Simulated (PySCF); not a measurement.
# CH₇NO₃Si: geometry relaxation

System: CH₇NO₃Si, SMILES CN[Si](O)(O)O.
Method: PBE0-D3(BJ)/def2-SVP geometry optimisation, gas phase (PySCF 2.14.0).

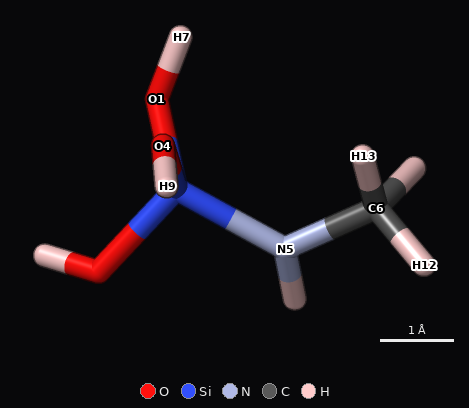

Figure 1. The structure as given in the input (stick view, seen at a tilt; atoms are numbered from 1 in the order of the input). Bond lengths as drawn: C–H 1.08 to 1.10 Å, C–N 1.46 Å, H–N 0.99 Å, H–O 0.93 to 0.95 Å, N–Si 1.71 Å and O–Si 1.62 to 1.64 Å.

Input:
```
{"job": {"xc": "PBE0", "basis": "def2-SVP", "d3": "d3bj", "grid": 2, "kind": "geom", "shake": 0.01}, "charge": 0, "multiplicity": 1}
O     -1.400854    -1.335445    -0.805284
Si     0.077733    -0.742722    -0.539072
O      0.901326    -0.921876    -1.925204
O      0.676014    -1.610533     0.720576
N      0.265309     0.921415    -0.175528
C     -0.158426     1.546141     1.068676
H     -1.938351    -1.575939    -0.060481
H      0.575559    -1.500017    -2.579816
H      1.547517    -1.476860     1.005327
H      0.273491     1.577726    -0.921440
H     -1.196470     1.903610     1.037134
H      0.503758     2.383272     1.324320
H     -0.116398     0.813856     1.858197
```

The first line tells a small driver script what to run in PySCF; the rest is the geometry in Å.

Command:
```bash
OMP_NUM_THREADS=1 python <driver script> task.json out
```

Log:
```
step   0  E = -611.59656740  max force = 0.037742
step   1  E = -611.60285947  max force = 0.004349
step   2  E = -611.60305712  max force = 0.001107
step   3  E = -611.60316179  max force = 0.001301
step   4  E = -611.60322547  max force = 0.002270
step   5  E = -611.60329100  max force = 0.001707
step   6  E = -611.60335745  max force = 0.000931
step   7  E = -611.60338666  max force = 0.000769
step   8  E = -611.60341791  max force = 0.000937
step   9  E = -611.60343164  max force = 0.000665
step  10  E = -611.60344042  max force = 0.000416
optimisation converged
```

Trajectory as extended XYZ (Å, eV, eV/Å), 11 frames, from step=0 to step=10:
```
13
Properties=species:S:1:pos:R:3:forces:R:3 step=0 energy=-16642.39028
O    -1.4008   -1.3355   -0.8053   -1.0117  -0.3100  -0.5916
Si    0.0777   -0.7427   -0.5391    1.0667   0.9116   0.4517
O     0.9013   -0.9219   -1.9252    1.0538   0.9591   0.2146
O     0.6760   -1.6105    0.7206   -1.9408  -0.6705  -0.1477
N     0.2653    0.9214   -0.1755   -0.3160  -0.2780   1.1511
C    -0.1584    1.5461    1.0687    0.1455  -0.1100  -0.9538
H    -1.9384   -1.5759   -0.0605   -0.3209  -0.1911   0.4393
H     0.5756   -1.5000   -2.5798   -0.6199  -1.0715  -1.0644
H     1.5475   -1.4769    1.0053    1.8818   0.4315   0.5513
H     0.2735    1.5777   -0.9214    0.0986   0.4280  -0.9355
H    -1.1965    1.9036    1.0371   -0.2246   0.2536   0.0149
H     0.5038    2.3833    1.3243    0.0176   0.1307   0.1725
H    -0.1164    0.8139    1.8582    0.1699  -0.4835   0.6977
13
Properties=species:S:1:pos:R:3:forces:R:3 step=1 energy=-16642.56150
O    -1.4411   -1.3632   -0.8579   -0.0447   0.0067  -0.0559
Si    0.0777   -0.7603   -0.5746   -0.1551  -0.0592   0.0822
O     0.8983   -0.9335   -1.9954    0.0313   0.0369  -0.0125
O     0.6135   -1.6571    0.7152    0.0756  -0.0465  -0.0118
N     0.2291    0.8927   -0.1736    0.0844  -0.0129  -0.2236
C    -0.1336    1.4857    1.0843   -0.0783   0.0781   0.1923
H    -1.9365   -1.6719   -0.0941    0.0849  -0.0081  -0.0160
H     0.5478   -1.6006   -2.5938   -0.0219   0.0140   0.0940
H     1.5015   -1.4540    1.0247   -0.0441   0.0388  -0.0113
H     0.2780    1.5410   -0.9529    0.0156  -0.0160   0.0533
H    -1.1664    1.8889    1.1099    0.0475  -0.0032  -0.0062
H     0.5465    2.3095    1.3683   -0.0117  -0.0477  -0.0296
H    -0.0679    0.7291    1.8838    0.0164   0.0191  -0.0548
13
Properties=species:S:1:pos:R:3:forces:R:3 step=2 energy=-16642.56688
O    -1.4460   -1.3734   -0.8690   -0.0181   0.0330  -0.0331
Si    0.0657   -0.7603   -0.5727   -0.0373   0.0116   0.0529
O     0.8936   -0.9264   -1.9884    0.0532   0.0271  -0.0569
O     0.6105   -1.6561    0.7138   -0.0045  -0.0479   0.0001
N     0.2250    0.8936   -0.1774   -0.0160  -0.0183  -0.0503
C    -0.1295    1.4882    1.0855   -0.0027   0.0283   0.0564
H    -1.9297   -1.6985   -0.1058    0.0221  -0.0365   0.0240
H     0.5426   -1.6014   -2.5759   -0.0182  -0.0268   0.0180
H     1.4923   -1.4336    1.0258   -0.0115   0.0384   0.0022
H     0.2809    1.5424   -0.9545    0.0123  -0.0003   0.0127
H    -1.1559    1.9033    1.1174    0.0130  -0.0012  -0.0139
H     0.5627    2.3011    1.3662    0.0054  -0.0063  -0.0042
H    -0.0653    0.7273    1.8790    0.0024  -0.0009  -0.0079
13
Properties=species:S:1:pos:R:3:forces:R:3 step=3 energy=-16642.56973
O    -1.4519   -1.3902   -0.8822   -0.0218   0.0442  -0.0004
Si    0.0516   -0.7628   -0.5753    0.0502   0.0509   0.0453
O     0.8880   -0.9171   -1.9886    0.0178   0.0178  -0.0380
O     0.6009   -1.6609    0.7078   -0.0341  -0.0455   0.0125
N     0.2130    0.8894   -0.1740   -0.0669   0.0321   0.0189
C    -0.1206    1.4987    1.0906    0.0424  -0.0652  -0.0457
H    -1.9148   -1.7484   -0.1208    0.0006  -0.0397   0.0183
H     0.5401   -1.6032   -2.5650   -0.0041  -0.0308  -0.0227
H     1.4707   -1.4092    1.0305    0.0102   0.0248   0.0183
H     0.2787    1.5380   -0.9496    0.0166   0.0065  -0.0287
H    -1.1372    1.9343    1.1261   -0.0105   0.0015  -0.0053
H     0.5913    2.2977    1.3587    0.0125   0.0113   0.0062
H    -0.0630    0.7399    1.8856   -0.0129  -0.0078   0.0212
13
Properties=species:S:1:pos:R:3:forces:R:3 step=4 energy=-16642.57146
O    -1.4594   -1.3903   -0.8819   -0.0335   0.0412   0.0411
Si    0.0418   -0.7555   -0.5782    0.1167   0.0378  -0.0640
O     0.8793   -0.9149   -1.9929   -0.0300  -0.0199  -0.0011
O     0.5897   -1.6476    0.7107   -0.0317  -0.0200   0.0088
N     0.2105    0.8970   -0.1858   -0.0817  -0.0258   0.0780
C    -0.1114    1.4922    1.0890    0.0565  -0.0061  -0.1005
H    -1.8965   -1.7801   -0.1200   -0.0033  -0.0314  -0.0043
H     0.5319   -1.6156   -2.5528    0.0166  -0.0111  -0.0325
H     1.4459   -1.3670    1.0461    0.0177   0.0019   0.0247
H     0.2862    1.5486   -0.9581    0.0042   0.0073  -0.0017
H    -1.1214    1.9409    1.1302   -0.0200   0.0124   0.0144
H     0.6131    2.2770    1.3646    0.0051   0.0194   0.0224
H    -0.0627    0.7214    1.8729   -0.0165  -0.0059   0.0147
13
Properties=species:S:1:pos:R:3:forces:R:3 step=5 energy=-16642.57324
O    -1.4641   -1.3922   -0.8785   -0.0281   0.0330   0.0402
Si    0.0380   -0.7557   -0.5805    0.0878   0.0020  -0.0490
O     0.8716   -0.9123   -1.9994   -0.0433  -0.0243   0.0327
O     0.5844   -1.6506    0.7087   -0.0054   0.0118  -0.0088
N     0.2042    0.8958   -0.1854   -0.0548   0.0110   0.0356
C    -0.1056    1.4980    1.0883    0.0326  -0.0219  -0.0647
H    -1.8813   -1.8111   -0.1205    0.0023  -0.0204  -0.0116
H     0.5278   -1.6184   -2.5555    0.0189   0.0095  -0.0168
H     1.4316   -1.3570    1.0567    0.0033  -0.0129   0.0159
H     0.2875    1.5468   -0.9575    0.0062  -0.0019  -0.0050
H    -1.1092    1.9615    1.1310   -0.0102   0.0077   0.0069
H     0.6303    2.2732    1.3626    0.0030   0.0077   0.0129
H    -0.0685    0.7282    1.8740   -0.0121  -0.0013   0.0118
13
Properties=species:S:1:pos:R:3:forces:R:3 step=6 energy=-16642.57505
O    -1.4735   -1.3869   -0.8612   -0.0085   0.0193   0.0218
Si    0.0349   -0.7546   -0.5818    0.0063  -0.0434  -0.0106
O     0.8567   -0.9117   -2.0077   -0.0249  -0.0214   0.0479
O     0.5812   -1.6526    0.7069    0.0255   0.0418  -0.0249
N     0.1991    0.8965   -0.1887   -0.0010   0.0230  -0.0272
C    -0.0992    1.5044    1.0829   -0.0190  -0.0005   0.0130
H    -1.8577   -1.8510   -0.1119    0.0103  -0.0064  -0.0121
H     0.5175   -1.6220   -2.5615    0.0099   0.0238   0.0041
H     1.4185   -1.3498    1.0715   -0.0129  -0.0236  -0.0044
H     0.2961    1.5454   -0.9612    0.0049  -0.0092   0.0010
H    -1.0925    1.9912    1.1230    0.0074   0.0019  -0.0032
H     0.6524    2.2630    1.3637    0.0008  -0.0079  -0.0009
H    -0.0867    0.7344    1.8699    0.0011   0.0025  -0.0044
13
Properties=species:S:1:pos:R:3:forces:R:3 step=7 energy=-16642.57585
O    -1.4802   -1.3818   -0.8457    0.0011   0.0129   0.0109
Si    0.0329   -0.7543   -0.5800   -0.0304  -0.0395   0.0098
O     0.8472   -0.9131   -2.0089    0.0015  -0.0135   0.0284
O     0.5830   -1.6540    0.7057    0.0224   0.0358  -0.0173
N     0.1982    0.8975   -0.1914    0.0160   0.0146  -0.0372
C    -0.0982    1.5092    1.0781   -0.0320   0.0093   0.0350
H    -1.8446   -1.8718   -0.1031    0.0099  -0.0036  -0.0073
H     0.5090   -1.6229   -2.5636    0.0004   0.0185   0.0073
H     1.4189   -1.3524    1.0743   -0.0093  -0.0182  -0.0117
H     0.3057    1.5436   -0.9647    0.0031  -0.0080   0.0019
H    -1.0840    2.0115    1.1122    0.0111  -0.0007  -0.0070
H     0.6631    2.2558    1.3658    0.0006  -0.0100  -0.0049
H    -0.1041    0.7389    1.8652    0.0058   0.0023  -0.0079
13
Properties=species:S:1:pos:R:3:forces:R:3 step=8 energy=-16642.57670
O    -1.4902   -1.3739   -0.8204    0.0066   0.0064   0.0010
Si    0.0294   -0.7542   -0.5747   -0.0482  -0.0105   0.0199
O     0.8348   -0.9175   -2.0068    0.0327  -0.0015  -0.0078
O     0.5882   -1.6554    0.7050    0.0032   0.0097   0.0061
N     0.1993    0.8990   -0.1953    0.0202  -0.0030  -0.0219
C    -0.0994    1.5170    1.0705   -0.0272   0.0126   0.0303
H    -1.8277   -1.8979   -0.0885    0.0057  -0.0043  -0.0001
H     0.4940   -1.6236   -2.5637   -0.0115   0.0037   0.0038
H     1.4275   -1.3613    1.0705    0.0038  -0.0043  -0.0142
H     0.3232    1.5399   -0.9703    0.0001  -0.0021   0.0007
H    -1.0738    2.0415    1.0914    0.0078  -0.0023  -0.0065
H     0.6748    2.2457    1.3696    0.0006  -0.0055  -0.0053
H    -0.1332    0.7468    1.8568    0.0063   0.0010  -0.0060
13
Properties=species:S:1:pos:R:3:forces:R:3 step=9 energy=-16642.57707
O    -1.4957   -1.3691   -0.8040    0.0033   0.0036  -0.0009
Si    0.0273   -0.7545   -0.5700   -0.0315   0.0095   0.0099
O     0.8291   -0.9224   -2.0035    0.0342   0.0033  -0.0196
O     0.5921   -1.6560    0.7061   -0.0096  -0.0070   0.0196
N     0.2020    0.8996   -0.1973    0.0124  -0.0096  -0.0020
C    -0.1019    1.5225    1.0654   -0.0113   0.0069   0.0096
H    -1.8190   -1.9107   -0.0786    0.0027  -0.0059   0.0020
H     0.4828   -1.6243   -2.5618   -0.0141  -0.0041   0.0000
H     1.4376   -1.3693    1.0627    0.0106   0.0034  -0.0106
H     0.3356    1.5368   -0.9735   -0.0015   0.0014  -0.0008
H    -1.0697    2.0586    1.0756    0.0014  -0.0016  -0.0025
H     0.6784    2.2417    1.3714    0.0002  -0.0001  -0.0030
H    -0.1516    0.7532    1.8516    0.0034   0.0002  -0.0016
13
Properties=species:S:1:pos:R:3:forces:R:3 step=10 energy=-16642.57731
O    -1.4995   -1.3655   -0.7904   -0.0030   0.0016  -0.0004
Si    0.0261   -0.7550   -0.5653   -0.0060   0.0165  -0.0039
O     0.8258   -0.9284   -1.9999    0.0205   0.0034  -0.0151
O     0.5948   -1.6559    0.7094   -0.0134  -0.0118   0.0214
N     0.2055    0.8998   -0.1986    0.0039  -0.0086   0.0122
C    -0.1043    1.5277    1.0606    0.0032  -0.0001  -0.0086
H    -1.8121   -1.9204   -0.0703    0.0010  -0.0058   0.0012
H     0.4710   -1.6259   -2.5585   -0.0108  -0.0062  -0.0023
H     1.4477   -1.3766    1.0538    0.0107   0.0053  -0.0048
H     0.3460    1.5335   -0.9763   -0.0023   0.0027  -0.0019
H    -1.0681    2.0707    1.0609   -0.0036  -0.0009   0.0014
H     0.6790    2.2417    1.3711   -0.0007   0.0038  -0.0011
H    -0.1650    0.7603    1.8477    0.0006   0.0000   0.0018
```

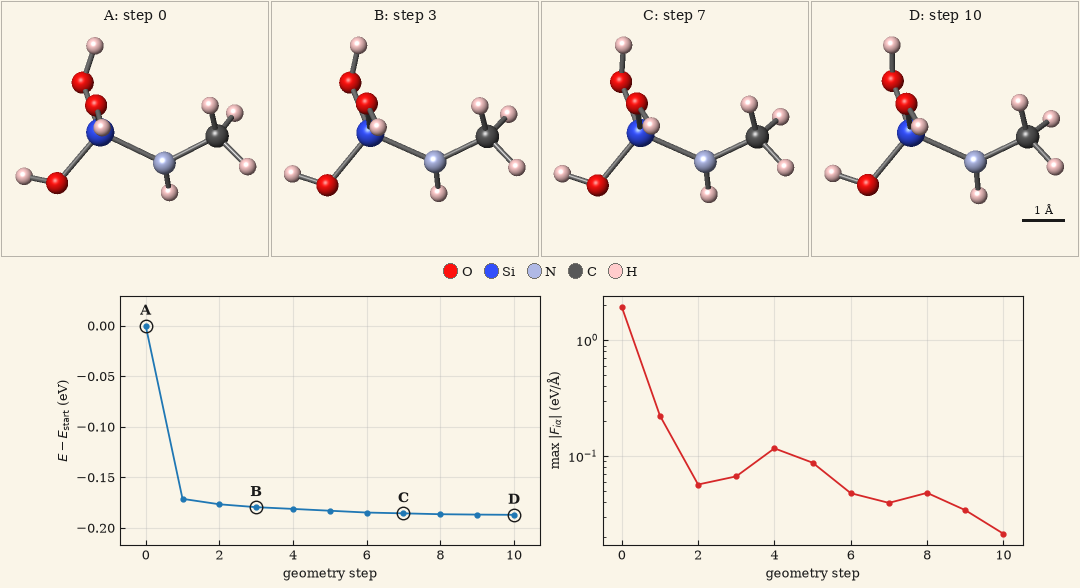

Figure 2. Frames of the relaxation (ball-and-stick view, seen at a tilt) above the curves, on which the letters mark them (steps are counted from 0).

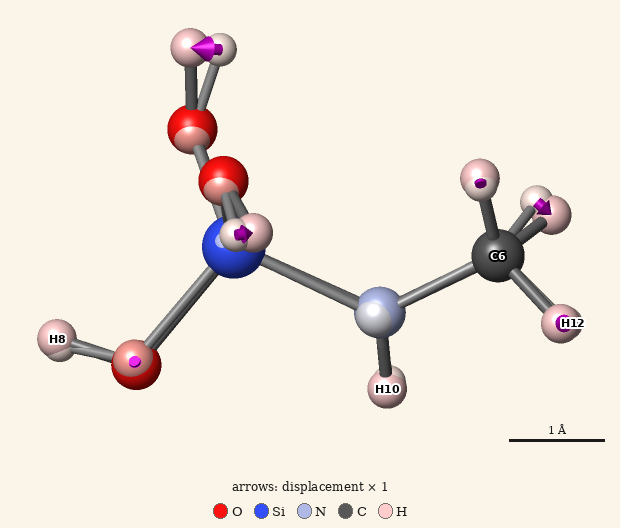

Figure 3. Start (faint) and end (solid) with the displacements as pink arrows, at true length (ball-and-stick view, seen at a tilt). The two geometries are laid on each other by the best rigid fit. The energy falls by 0.187 eV in 10 geometry steps. The largest force component goes from 1.9 to 0.021 eV/Å. The largest move after the best rigid fit is that of H7, 0.37 Å. Largest moves by element: H 0.37 Å, O 0.09 Å, N 0.07 Å, Si 0.05 Å, C 0.03 Å. Distances before and after: O1–Si2 1.615 → 1.659 Å, Si2–O3 1.622 → 1.652 Å, O3–H8 0.932 → 0.961 Å, C6–H13 1.078 → 1.101 Å. Among the angles that change: Si2–O4–H9 120.1° → 114.9°, Si2–O1–H7 118.8° → 114.2°, C6–N5–H10 111.1° → 115.4°. (Atoms are counted from 1 in the order of the input.)

Results in brief:

| quantity | value |
| --- | --- |
| outcome | converged |
| total energy | −611.603440 hartree |
| dipole moment | 1.07 D |
| point group | C1 |
| hardware | 1 CPU thread, shared host |
| wall time | 96 s |
| peak memory | 0.68 GiB |

Hardware: one thread of Arm Neoverse V1. The machine was shared with other jobs.
